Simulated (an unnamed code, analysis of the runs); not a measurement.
## (CF2)2 chain with isocyanide ends, between Au electrodes: current against bias, fitted and tested on a withheld row

System: (CF2)2 chain with isocyanide ends, between Au electrodes, 74 Au, 4 C, 2 N and 4 F in the cell. Electrodes: Au; the apex atoms were set 9.924 Å apart; the free molecule is [C-]#[N+]C(F)(F)C(F)(F)[N+]#[C-]. Cell as run: a = 8.825, b = 8.825, c = 31.204 Å, angles 90.0, 90.0, 60.0°, 84 atoms.

Method: DFT PBE, plane waves, PAW; relaxation of a junction, electrodes held but for their tips; Landauer integrals over the computed T(E), interpolated linearly between its energies (unnamed code). Semilocal functionals put a molecule's frontier levels too near the Fermi level, so conductances off resonance usually come out too high. The mesh of 4 × 4 points across the current is coarse: where the lead's channel count steps, T(E) can show bumps that belong to the mesh. Spin-orbit coupling is left out, which matters for the bands of heavy atoms.

Current from the zero-bias T(E). The two levels move by half the bias each and T(E) is held rigid.

The table, with one value held back:

```tsv
bias (V)	current (μA)
0	0.0000
0.1	0.0309
0.2	0.0630
0.3	0.0980
0.4	0.1379
0.5	0.1852
0.6	0.2406
0.7	?
0.8	0.3786
```

Q: What current should the row at bias = 0.7 V hold? Fit a suitable law to the other rows.

**Law.** With a transmission fixed at zero bias and a window split evenly, the current is odd in the bias: the first term is the conductance and the next ones follow the change of the transmission across the window. In symbols, I = c1 V + c3 V³ + c5 V⁵, with current in μA.

**Fit.** Least squares on 7 rows gives c1 = 0.301573, c3 = 0.282061 and c5 = -0.021403.

```tsv
bias (V)	computed	fit	computed − fit
0.1	0.0309	0.03044	0.00046
0.2	0.0630	0.06256	0.00044
0.3	0.0980	0.09804	-0.00004
0.4	0.1379	0.13846	-0.00056
0.5	0.1852	0.18538	-0.00018
0.6	0.2406	0.24020	0.00040
0.8	0.3786	0.37866	-0.00006
```

In this fit the linear term is a conductance of 0.00389 G₀ (G₀ = 77.48 μS).

**Prediction.** At bias = 0.7 V the law predicts 0.30425 μA. The computed value is 0.3037 μA, 0.00055 below the prediction (0.2 % of it). The row lies between fitted rows, so this is an interpolation. The miss is 1.5 times the rms residual of the fit, 0.00036.

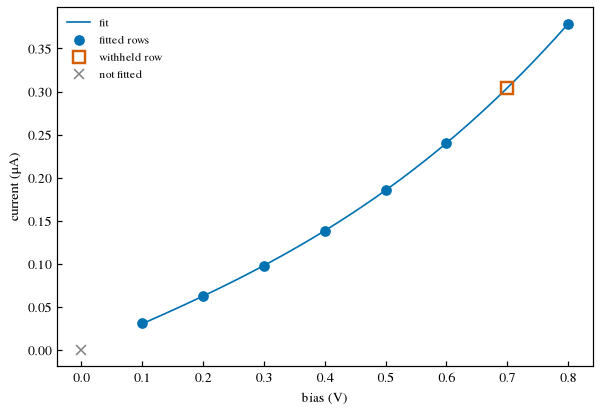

The rows, the fitted law and the withheld row.

Run time: 3.2 min on 1 × NVIDIA GB200 (shared by up to 2 runs) with 16 threads of Arm Neoverse V2, shared host (unnamed code, SCF, transmission and DOS, PBE, Au37C2NF2, 84 atoms, k-mesh 4×4×1, cutoff 420 eV).

[Logs are printed without paths, hosts, clocks, repeated set-up lines and the standing remarks that a program may print on its own settings, such as how far it seeks lower states.]

[Hosts, paths, dates, database ids (printed as entryN), source tags and the programs' standing remarks are cut or masked in the printed files.]
